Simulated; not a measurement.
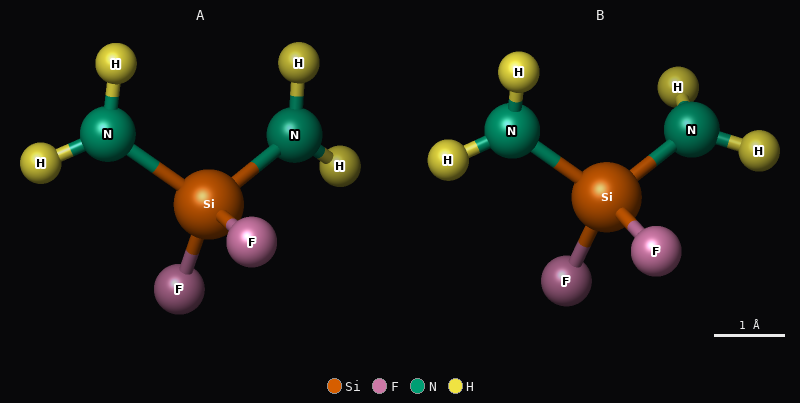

Two geometries of SiN2H4F2, drawn at one scale. One is the start of a relaxation, the other its converged end. Style: ball-and-stick. Shown at a tilt.

All numbers below come from RKS BLYP-D4/def2-SVP. Set-up: no spin polarisation; force threshold 0.02 eV/Å; at most 40 steps.

**Which one is relaxed?**

Structure B is the relaxed one. The run prepares the start of a later molecular dynamics calculation, from a guessed geometry. After 9 geometry steps the energy has fallen by 0.790 eV. The largest force component goes from 3.5 to 0.012 eV/Å. The atom that moves furthest after the best rigid fit is an H atom (0.97 Å). By element the largest moves are H 0.97 Å, F 0.24 Å, N 0.15 Å, Si 0.13 Å. Among the contacts that change: N–Si 1.820 → 1.711 Å, F–Si 1.589 → 1.637 Å, H–N 1.060 → 1.022 Å. Among the angles between lasting bonds that change: H–N–H 120.0° → 112.0°, F–Si–N 109.5° → 117.0°, F–Si–F 109.5° → 103.7°. The run took 18 s on 2 threads of Arm Neoverse V1, on a shared host, peak memory 0.13 GiB.
